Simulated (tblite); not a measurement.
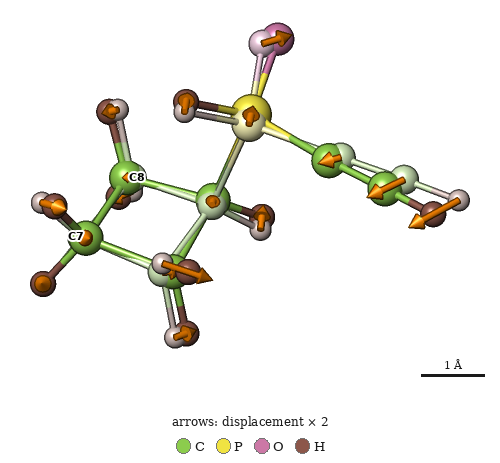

This is a relaxation of C6H9OP. The starting structure is drawn faded, the final one solid; orange arrows show the displacements, magnified 2 times. The two geometries are superimposed by the best rigid fit.

A ball-and-stick model, seen at a tilt.

Method: tblite, GFN2-xTB geometry optimisation, gas phase. 

### What did the optimiser do to the structure, and how much energy did it gain?

Over 84 geometry steps the energy falls by 10.1 kcal/mol. The atom that moves furthest after the best rigid fit is an H atom (0.50 Å). Largest moves by element: H 0.50 Å, C 0.36 Å, O 0.28 Å, P 0.23 Å. Some distances before and after: O–P 1.514 → 1.462 Å, H–P 1.430 → 1.394 Å, C–H 1.127 → 1.091 Å, C–C 1.505 → 1.536 Å. Among the angles between lasting bonds that change: C–P–H 109.2° → 101.5°, C–C–H 110.2° → 116.0°, O–P–C 110.2° → 115.8°. The run took 0.44 s on 1 thread of Arm Neoverse V2, on a shared host.
